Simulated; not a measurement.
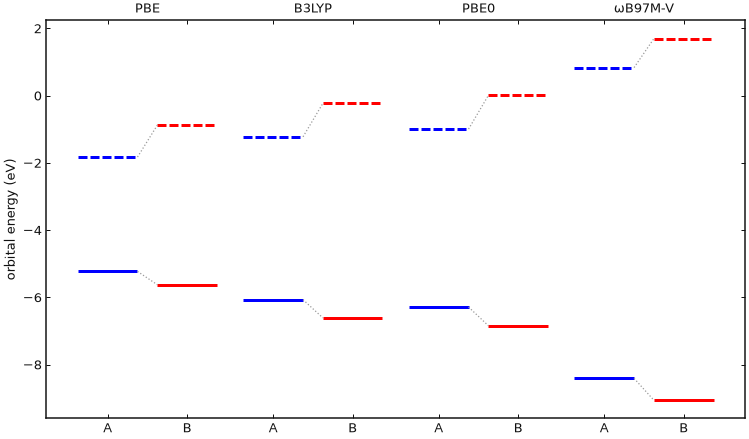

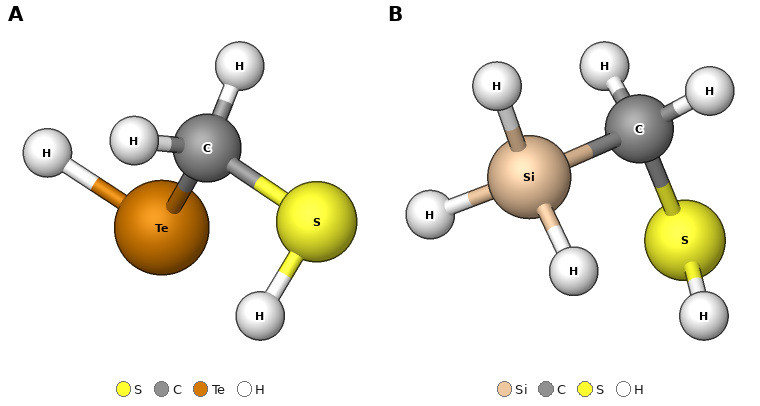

One change: A, CH₄STe (SMILES SC[TeH]), becomes B, CH₆SSi (SMILES [SiH3]CS). TeH on C is replaced by SiH₃. HOMO (solid) and LUMO (dashed) computed in def2-TZVPP at PBE0-D4/def2-TZVP geometries, both minima by their frequencies, gas phase. Empty levels above zero depend strongly on the basis.

Q: What does the change do to HOMO and LUMO?

A: PBE: the HOMO falls by 0.40 eV, the LUMO rises by 0.95 eV, and the separation goes from 3.40 to 4.75 eV. B3LYP: the HOMO falls by 0.54 eV, the LUMO rises by 1.00 eV, and the separation goes from 4.84 to 6.38 eV. PBE0: the HOMO falls by 0.56 eV, the LUMO rises by 1.00 eV, and the separation goes from 5.29 to 6.85 eV. ωB97M-V: the HOMO falls by 0.65 eV, the LUMO rises by 0.86 eV, and the separation goes from 9.24 to 10.76 eV.

Q: Do the functionals agree on the effect?

A: They agree on the direction for both levels; the HOMO shift lies between −0.65 and −0.40 eV and the LUMO shift between 0.86 and 1.00 eV, while the separations themselves differ by up to 6.0 eV between functionals.

Caveats: core potentials past krypton; spin-orbit coupling is left out, and with Te it can shift these values.
